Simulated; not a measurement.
# PbSe2 (3R (MoS2) bulk type): optics inputs, tried as typed

Aim: run 3 optics inputs for PbSe2 (3R (MoS2) bulk type) as typed, and read from each log whether it ends well.

Method: plane waves, PAW; the settings change from run to run, as each input shows.

1 further run of the same task is left out (it didn't finish). Runs told in other sessions of the task aren't counted.

### 1 Starting point

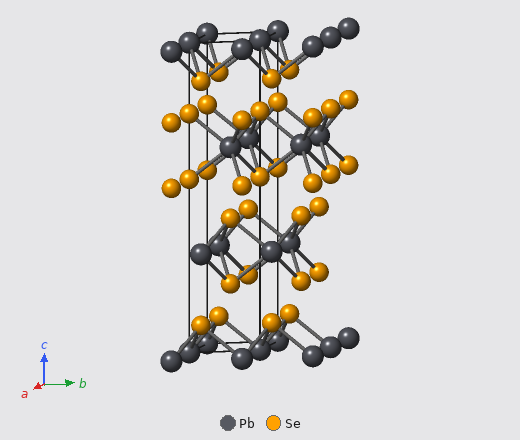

Start, viewed slightly off an axis; lead dark grey, selenium orange. 2×2×1 cells are drawn. Atoms on the faces are drawn again on the opposite ones. The cell drawn here is the conventional one.

As a file:

```cif
data_structure
_symmetry_space_group_name_H-M 'R3m:H'
_symmetry_Int_Tables_number 160
_cell_length_a 4.0063
_cell_length_b 4.0063
_cell_length_c 17.0130
_cell_angle_alpha 90.000
_cell_angle_beta 90.000
_cell_angle_gamma 120.000
_cell_volume 236.49
loop_
_atom_site_label
_atom_site_type_symbol
_atom_site_symmetry_multiplicity
_atom_site_Wyckoff_symbol
_atom_site_fract_x
_atom_site_fract_y
_atom_site_fract_z
_atom_site_occupancy
Pb1 Pb 3 a 0.00000 0.00000 0.00128 1
Se1 Se 3 a 0.33333 0.66667 0.22686 1
Se2 Se 3 a 0.66667 0.33333 0.10519 1
```

Cell and atoms come from an earlier r2SCAN+rVV10 relaxation. No run includes spin-orbit coupling, which matters for Pb.

For scale, an earlier run with the standard settings (PBE, 6×6×6, gaussian width 0.1 eV, scissors 0 eV) gave tallest peak of ε₂: 91.8 at 0.65 eV.

### 2 Try 1

The input, input.yaml:

```yaml
crystal:
  lattice:
    - [2.0031690748, 1.1565302045, 5.6709847833]
    - [-2.0031690748, 1.1565302045, 5.6709847833]
    - [0.0, -2.3130604091, 5.6709847833]
  atoms:
    - { symbol: Pb, position: [-0.0012838219, -0.0012838219, -0.0012838219] }
    - { symbol: Se, position: [0.4398041777, 0.4398041777, 0.4398041777] }
    - { symbol: Se, position: [0.228146311, 0.228146311, 0.228146311] }
kpoints:
  mp_grid: { grid: [1, 1, 1] }
hamiltonian:
  xc: r2scan
scf:
  occupations: { method: fermi_dirac, width: 0.02 }
output:
  optics:
    e_range: [2, 6]
    de: 0.05
    sigma: 0.05
    scissors: 0
    scheme: gaussian
    drude_damping: 0.02
    bands: scf
```

Started as:

```bash
> dft run input.yaml --threads 4 --pin off --max-ram 3686MiB --backend cpu --events-out ev --progress --plain --runs-dir out
```

Log:

```text
Warning: RAYON_NUM_THREADS=4 ignored (pool sized by the plan → 4); use --threads N
basis.fft_grid_basis auto: the FFT boxes are laid along the combinations [[1, 0, -1], [0, 1, -1], [0, 0, 1]] of the cell's own vectors, 4.006, 4.006 and 6.125 Å long. The dense box has 30×30×45 points. Along the cell's own vectors, as sized, it would have 45×45×45, 2.25 times as many. Of the 6 symmetry operations that the crystal satisfies within crystal.symmetry.tolerance (time reversal apart; of a slab, those that keep its plane) the dense box along the cell's own vectors carries 6, and the one as laid loses 4 of those. basis.fft_grid_basis: typed keeps the cell's own vectors: state it where this run's energies or levels are differenced outside the engine with another run's, or held beside a run that keeps those vectors.
Engine: dft, aarch64-unknown-linux-gnu
Pseudopotentials: kind: paw
Pseudopotential: Pb, paw, valence charge 14, recommended cutoff 500 eV (meta_gga), Pb.paw
Pseudopotential: Se, paw, valence charge 16, recommended cutoff 500 eV (meta_gga), Se.paw
Functional definition: r2SCAN
  parameter k0 = 0.174
  parameter k1 = 0.065
  parameter a1 = 4.9479
  exchange = r2scan_x(k0 = k0, k1 = k1, a1 = a1)
  correlation = r2scan_c
Crystal: 3 atoms, lattice volume = 78.829 Å³
Basis set: ecut = 500 eV, 2025 PW (Γ), FFT grids on a1−a3, a2−a3, a3, exchange–correlation on 120×120×180 points (64 copies of the dense FFT grid, shifted against one another)
Bands: 28, of which v1, the nominal top of the filled ones, is band 23 counted from 1 (22 counted from 0)
Symmetry: 6 space group operations
Space group: R3m (ITA 160), of the structure as read, at distance tolerance 4.3e-5 Å
k-points: 1
Non-local potential: Pb, projectors of the file, l = 0: 2, l = 1: 2, l = 2: 2, l = 3: 2
Non-local potential: Se, projectors of the file, l = 0: 2, l = 1: 2, l = 2: 3, l = 3: 1
PAW form: soft (Blöchl's): semilocal exchange-correlation on the pseudo side does not see the compensation charge
PAW frozen core: Pb, regenerated for the run's functional (the file was generated under x = pbe(κ = 0.804, μ = 0.2195149727645171), c = pbe(β = 0.06672455060314922))
PAW frozen core: Se, regenerated for the run's functional (the file was generated under x = pbe(κ = 0.804, μ = 0.2195149727645171), c = pbe(β = 0.06672455060314922))
PAW one-centre angular grid: Pb, 590 points (default); XC on 160 Gauss nodes
PAW one-centre angular grid: Se, 590 points (default); XC on 160 Gauss nodes
Initial density: superposition of atomic densities (neutral atoms: chi_scale 0, normalization atom), corrected by the library's trained network
Initial wavefunctions: pseudopotential atomic-orbital guess
Functional: x = r2scan, c = r2scan; τ floored in thin density (d = 2e-4 eV/Å³)
SCF iter   1: F=—  HF=-22866.817235 eV  |F-HF|=—  |Δ(HF+E_count)|=         —  Δρ=5.15e-2  dr2=3.03e0  dr2_τ=8.30e-2  ethr=1.77e-3  ⟨swp⟩=6.0  Hψ=121  notcnv=0
preconditioner: auto → LDOS  [insulator: Δε(μ)=0.109 eV  Ē_g=14.066 eV  σ=0.020 eV  W_gap=0.87  n_scr=22 (ndim 8)  ℏωp=21.3 eV  f_vac=0.026  D(μ)=16.10/eV (n_scr^D=292)  ε∞_Penn≈3.3  β→1.0]
SCF iter   2: F=—  HF=-22867.314196 eV  |F-HF|=—  |Δ(HF+E_count)|=   4.97e-1  Δρ=6.71e-2  dr2=5.69e0  dr2_τ=4.78e-2  ethr=1.77e-3  ⟨swp⟩=3.0  Hψ=68  notcnv=0
SCF iter   3: F=—  HF=-22866.593478 eV  |F-HF|=—  |Δ(HF+E_count)|=   7.21e-1  Δρ=4.29e-2  dr2=2.80e0  dr2_τ=7.81e-3  ethr=1.77e-3  ⟨swp⟩=2.0  Hψ=41  notcnv=0
SCF iter   4: F=—  HF=-22866.514565 eV  |F-HF|=—  |Δ(HF+E_count)|=   7.89e-2  Δρ=4.67e-2  dr2=2.09e0  dr2_τ=1.78e-2  ethr=1.77e-3  ⟨swp⟩=2.0  Hψ=45  notcnv=0
SCF iter   5: F=—  HF=-22866.328258 eV  |F-HF|=—  |Δ(HF+E_count)|=   1.86e-1  Δρ=3.27e-2  dr2=1.04e0  dr2_τ=5.11e-3  ethr=1.77e-3  ⟨swp⟩=3.0  Hψ=33  notcnv=0
SCF iter   6: F=—  HF=-22866.225039 eV  |F-HF|=—  |Δ(HF+E_count)|=   1.03e-1  Δρ=1.07e-2  dr2=2.37e-1  dr2_τ=3.23e-3  ethr=1.77e-3  ⟨swp⟩=2.0  Hψ=40  notcnv=0
SCF iter   7: F=—  HF=-22866.214070 eV  |F-HF|=—  |Δ(HF+E_count)|=   1.10e-2  Δρ=8.06e-3  dr2=6.59e-2  dr2_τ=1.03e-3  ethr=5.15e-4  ⟨swp⟩=2.0  Hψ=38  notcnv=0
SCF iter   8: F=—  HF=-22866.219773 eV  |F-HF|=—  |Δ(HF+E_count)|=   5.70e-3  Δρ=1.22e-2  dr2=1.81e-1  dr2_τ=1.73e-3  ethr=1.43e-4  ⟨swp⟩=3.0  Hψ=41  notcnv=0  recentre
SCF iter   9: F=—  HF=-22866.214356 eV  |F-HF|=—  |Δ(HF+E_count)|=   5.42e-3  Δρ=4.22e-3  dr2=2.46e-2  dr2_τ=3.53e-4  ethr=1.43e-4  ⟨swp⟩=2.0  Hψ=30  notcnv=0
SCF iter  10: F=—  HF=-22866.214259 eV  |F-HF|=—  |Δ(HF+E_count)|=   9.70e-5  Δρ=3.00e-3  dr2=1.23e-2  dr2_τ=4.24e-5  ethr=5.35e-5  ⟨swp⟩=2.0  Hψ=32  notcnv=0
SCF iter  11: F=—  HF=-22866.213815 eV  |F-HF|=—  |Δ(HF+E_count)|=   4.45e-4  Δρ=6.49e-4  dr2=7.58e-4  dr2_τ=2.54e-6  ethr=2.66e-5  ⟨swp⟩=2.0  Hψ=32  notcnv=0
SCF iter  12: F=—  HF=-22866.213841 eV  |F-HF|=—  |Δ(HF+E_count)|=   2.62e-5  Δρ=8.95e-4  dr2=9.38e-4  dr2_τ=6.27e-6  ethr=1.65e-6  ⟨swp⟩=2.0  Hψ=39  notcnv=0
SCF iter  13: F=—  HF=-22866.213818 eV  |F-HF|=—  |Δ(HF+E_count)|=   2.27e-5  Δρ=3.20e-4  dr2=1.83e-4  dr2_τ=6.27e-7  ethr=1.65e-6  ⟨swp⟩=1.0  Hψ=28  notcnv=0
SCF iter  14: F=—  HF=-22866.213818 eV  |F-HF|=—  |Δ(HF+E_count)|=   8.95e-8  Δρ=1.91e-4  dr2=5.48e-5  dr2_τ=3.16e-7  ethr=3.97e-7  ⟨swp⟩=1.0  Hψ=28  notcnv=0
SCF iter  15: F=—  HF=-22866.213815 eV  |F-HF|=—  |Δ(HF+E_count)|=   3.18e-6  Δρ=1.18e-4  dr2=1.66e-5  dr2_τ=1.06e-7  ethr=1.19e-7  ⟨swp⟩=1.0  Hψ=28  notcnv=0
SCF iter  16: F=—  HF=-22866.213811 eV  |F-HF|=—  |Δ(HF+E_count)|=   3.54e-6  Δρ=2.40e-5  dr2=6.10e-7  dr2_τ=7.33e-9  ethr=3.60e-8  ⟨swp⟩=1.0  Hψ=28  notcnv=0
SCF iter  17: F=—  HF=-22866.213812 eV  |F-HF|=—  |Δ(HF+E_count)|=   5.85e-7  Δρ=7.95e-6  dr2=1.00e-7  dr2_τ=1.10e-9  ethr=1.33e-9  ⟨swp⟩=2.0  Hψ=29  notcnv=0
SCF iter  18: F=—  HF=-22866.213812 eV  |F-HF|=—  |Δ(HF+E_count)|=  4.80e-10  Δρ=7.03e-6  dr2=5.15e-8  dr2_τ=5.16e-10  ethr=2.18e-10  ⟨swp⟩=2.0  Hψ=35  notcnv=0
SCF iter  19: F=—  HF=-22866.213812 eV  |F-HF|=—  |Δ(HF+E_count)|=   2.29e-9  Δρ=1.08e-6  dr2=1.69e-9  dr2_τ=3.42e-11  ethr=1.12e-10  ⟨swp⟩=1.0  Hψ=28  notcnv=0
SCF iter  20: F=—  HF=-22866.213812 eV  |F-HF|=—  |Δ(HF+E_count)|=   1.18e-9  Δρ=9.06e-7  dr2=1.34e-9  dr2_τ=1.51e-11  ethr=3.66e-12  ⟨swp⟩=2.0  Hψ=37  notcnv=0
SCF iter  21: F=—  HF=-22866.213812 eV  |F-HF|=—  |Δ(HF+E_count)|=  1.35e-10  Δρ=2.72e-7  dr2=1.12e-10  dr2_τ=1.64e-12  ethr=2.92e-12  ⟨swp⟩=2.0  Hψ=52  notcnv=0
SCF iter  22: F=—  HF=-22866.213812 eV  |F-HF|=—  |Δ(HF+E_count)|=  7.28e-12  Δρ=9.21e-8  dr2=1.12e-11  dr2_τ=1.61e-13  ethr=1.00e-12  ⟨swp⟩=1.0  Hψ=28  notcnv=0
SCF iter  23: F=-22866.213812 eV  HF=-22866.213812 eV  |F-HF|=0.00e0  |Δ(HF+E_count)|=  3.64e-12  Δρ=3.76e-8  dr2=1.53e-12  dr2_τ=2.84e-14  ethr=1.00e-12  ⟨swp⟩=2.0  Hψ=56  notcnv=0
SCF 1 converged in 23 iterations: F = -22866.213812 eV  dr2 = 1.53e-12
Optics k sum: 0 of 1 k-points
[...]
SCF converged after 23 iterations
Free energy (F): -22866.213812 eV
Harris-Foulkes:  -22866.213812 eV  (|F-HF|=0.00e0)
Internal energy: -22866.143615 eV  (E = F + TS)
E sigma→0 (E₀):  -22866.178714 eV
Entropy (-TS):   -0.070196 eV (-23.399 meV/atom)
Fermi energy:    8.700859 eV
--- Per-component energies (eV) ---
  E_band       = -775.810803
  E_kinetic    = 545.878180
  E_local      = -5848.424428  (includes V_loc(G=0)·N_el)
  E_nonlocal   = -841.925262
  E_hartree    = 2815.527542
  E_xc         = -409.541930
  E_vxc        = -362.883129  (∫ρ·V_xc dr)
  E_paw        = -14278.762119  (= ΣΔE_a)
  E_vpaw       = 79.269019  (= ΣTr[D̂ρ^β])
  E_aug_tail   = -0.000398  (compensation charges beyond the density's cutoff)
  E_vtau       = 21.220127  (kinetic-family band-sum trace: ∫τ·v_τ [+ j·A + Jᵃ·Aᵃ] dr)
  E_ewald      = -4846.331162
  E_core_change = -2.564038  (= ΣΔE_core)
  E_smearing   = -0.070196  (= −TS)
  E_closure    = 0.000000  (closes the sum)
  Σ components = -22866.213812   (vs F -22866.213812, Δ=0.00e0)
--- Band table (eV) ---
  k-point 0: bands = ["-37.8773", "-37.8179", "-37.8179", "-37.7390", "-37.6867", "-37.6867", "-37.6385", "-37.6385", "-37.5261", "-37.5261", "-9.2649", "-9.2649", "-9.1241", "-9.1157", "-9.1157", "-5.1930", "-2.4455", "0.6027", "7.9441", "8.3304", "8.3304", "8.6761", "8.6761", "8.7048", "13.0500", "13.0500", "14.1588", "16.6731"]
```

Wall time 9.1 s (4 threads of Arm Neoverse V1, shared host); peak memory 0.7 GiB.

optics.tsv begins:

```
# eps2_relative_error = 2.0280
# drude_weight_relative_error = 0.7032
# drude_damping_ev = 2e-2
# drude_plasma_energy_squared_ev2(xx yy zz xy xz yz) = 20.880576 20.880576 59.346714 0.000000 0.000000 -0.000000
# drude_plasma_energy_ev(xx yy zz) = 4.569527 4.569527 7.703682
# f_sum_n_eff(xx yy zz) = 13.443329 13.443329 14.434665 of n_electrons = 46.000000
# n_bands = 28
# valid_up_to_ev = 5.316222
```

The dielectric function from optics.tsv (yy equals xx), one row in 2 (narrow peaks fall between the rows), cut at 5.3 eV, above which the bands summed leave lines out:

```tsv
E (eV)	ε₂ xx	ε₂ zz	ε₁ xx	ε₁ zz
2.00	9.45	6.62	0.30	-25.72
2.10	10.14	6.24	2.00	-22.45
2.20	11.69	5.96	2.88	-19.52
2.30	12.40	5.75	2.18	-16.71
2.40	11.69	6.03	1.88	-14.11
2.50	11.61	7.05	3.09	-12.15
2.60	12.91	7.54	3.71	-10.96
2.70	14.19	8.44	3.05	-9.64
2.80	14.06	9.15	1.74	-9.69
2.90	14.56	9.17	0.61	-9.68
3.00	12.88	8.42	-0.13	-9.30
3.10	12.45	7.99	-0.23	-7.62
3.20	11.70	10.66	-0.01	-6.18
3.30	11.15	11.16	0.45	-9.69
3.40	11.63	9.94	2.55	-9.90
3.50	14.50	8.24	-1.10	-10.94
3.60	11.96	6.57	-1.23	-9.35
3.70	11.00	6.60	-1.15	-8.29
3.80	10.62	6.49	-0.26	-7.92
3.90	10.94	6.27	0.98	-7.31
4.00	13.21	6.70	0.56	-6.87
4.10	13.98	6.86	-1.36	-7.31
4.20	12.89	6.35	-3.41	-7.55
4.30	11.49	5.81	-3.69	-7.53
4.40	10.59	5.27	-3.86	-7.30
4.50	10.10	4.91	-3.44	-6.96
4.60	10.10	4.67	-3.61	-6.71
4.70	9.47	4.36	-3.62	-6.45
4.80	9.68	4.34	-3.57	-6.08
4.90	10.00	4.17	-3.92	-6.18
5.00	9.08	3.79	-5.38	-6.17
5.10	8.12	3.35	-5.11	-5.87
5.20	7.63	3.14	-4.95	-5.52
5.30	7.49	3.01	-4.88	-5.25
```

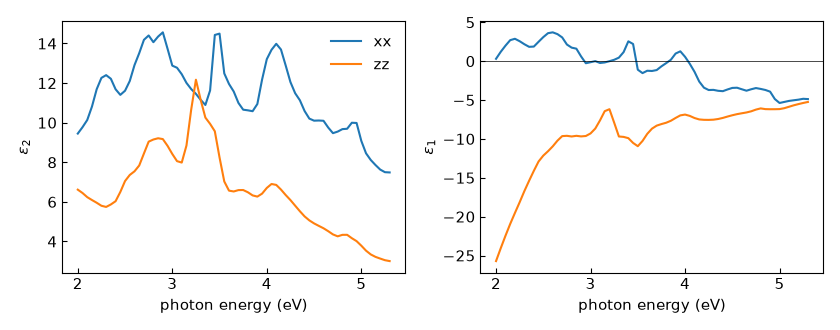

ε₂ and ε₁ against photon energy, from the bands summed.

Tallest peaks of ε₂ in the range shown (mean of the periodic axes): 12.6 at 2.75 eV, 12.8 at 2.90 eV, 12.8 at 3.45 eV. The bands are partly filled, so the low end hangs on the mesh and the damping. The program's own estimate of the error of ε₂ is over 5 %, so the mesh doesn't settle this spectrum.

Diagnosis: The run ends without an error, but its result can't be used. The mesh is a single k point. Cure: use a mesh like that of the sound run.

(Continued in part 2 of 2.)
